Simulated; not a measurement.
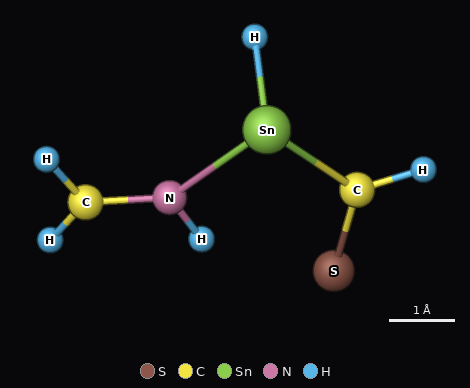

The structure (ball-and-stick view, seen at a tilt). Sticks mark near contacts. Bond lengths as drawn: C–H 1.07 to 1.13 Å, C–N 1.30 Å, C–S 1.62 Å, C–Sn 2.25 Å, H–N 1.02 Å, H–Sn 1.75 Å and N–Sn 2.21 Å.

## Run report: C2H5NSSn, single-point calculation

The run: single-point calculation of C2H5NSSn, multiplicity 2. Method and program: UKS PBE0, rpa/STO-3G.

The geometry comes from this level: PBE0-D4/def2-TZVP.

### Input
```yaml
crystal:
  periodic: [false, false, false]
  atoms:
    - {symbol: S, position_ang: [-1.959163, 1.534710, 0.210687]}
    - {symbol: C, position_ang: [-0.505928, 1.887694, 0.836765]}
    - {symbol: Sn, position_ang: [1.434037, 0.905909, 0.268160]}
    - {symbol: C, position_ang: [0.205808, -1.775052, -1.082723]}
    - {symbol: N, position_ang: [0.042448, -0.623038, -0.507601]}
    - {symbol: H, position_ang: [-0.407685, 2.767511, 1.439545]}
    - {symbol: H, position_ang: [1.492558, 0.056380, 1.798340]}
    - {symbol: H, position_ang: [-0.635510, -2.371874, -1.387227]}
    - {symbol: H, position_ang: [1.231656, -2.247538, -1.146941]}
    - {symbol: H, position_ang: [-0.904968, -0.232138, -0.501140]}
basis:
  gaussian: {orbitals: STO-3G}
magnetization: {spin_polarized: true, initial_magnetization: 1}
hamiltonian: {xc: {name: PBE0}}
correlation: {method: rpa}
```

Hardware: 4 threads of Arm Neoverse V2, 23 GiB of memory available, shared host.

Command:
```bash
dft run in.yaml --threads 4 --pin off --events-out ev --progress --plain --max-ram 10444MiB
```

### What the program printed
```
Error: a molecule whose nuclei and cores have a total charge of 90 cannot have a net charge of 0 together with 1 unpaired electrons
```

### What the run reported

| quantity | value |
| --- | --- |
| outcome | refused by the program |

### Diagnosis

A setting was made wrong on purpose: the charge and multiplicity don't fit the number of electrons. The program refused the input: “a molecule whose nuclei and cores have a total charge of 90 cannot have a net charge of 0 together with 1 unpaired electrons”

The run behind this (10 atoms in its input) lasted 0.05 s of wall time on 4 threads of Arm Neoverse V2. The machine was shared with other jobs. The program was a development build.
